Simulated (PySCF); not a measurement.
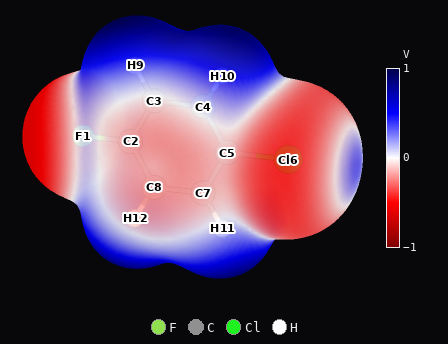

The picture shows: C$_{6}$H$_{4}$ClF. The molecular electrostatic potential painted on the density surface at 0.001 e/bohr³, seen at a tilt; the colour scale runs from red (negative) to blue (positive).

Geometry: GFN2-xTB.

Computed with PBE0/def2-SVPD, SCF density, gas phase in PySCF.

Input file:

```
{"job": {"kind": "uv", "xc": "PBE0", "basis": "def2-SVPD", "nstates": 6, "ntriplets": 2}, "charge": 0, "multiplicity": 1}
F     -2.738647     0.122245    -0.077316
C     -1.393139     0.062245    -0.040227
C     -0.668941     1.240700    -0.003329
C      0.712137     1.176573     0.033913
C      1.340365    -0.059978     0.033233
Cl     3.064991    -0.137059     0.079044
C      0.605648    -1.235711    -0.003051
C     -0.775632    -1.176105    -0.039175
H     -1.183179     2.188437    -0.004841
H      1.298792     2.080635     0.063719
H      1.110403    -2.188526    -0.001398
H     -1.371598    -2.074141    -0.066599
```

Command:

```sh
OMP_NUM_THREADS=1 python probes_run.py task.json out
```

Q: Which sites attract a positive test charge, and which a negative one?

A: A positive charge is drawn to the negative regions and a negative charge to the positive ones. The most negative region (about −0.6 V) lies over F1, the most positive (about +1.0 V) over H9, H10, H11 and H12. Cl6 shows a σ-hole: about +0.3 V at the tip opposite its bond, against about −0.3 V on its flanks.

Q: What dipole moment does the calculation give?

A: Its dipole moment is 0.16 D.

The TDDFT PBE0/def2-SVPD run behind this (12 atoms in its input) took 35 s of wall time on one thread of Arm Neoverse V1, with a peak memory of 0.83 GiB. The host was shared with other jobs.
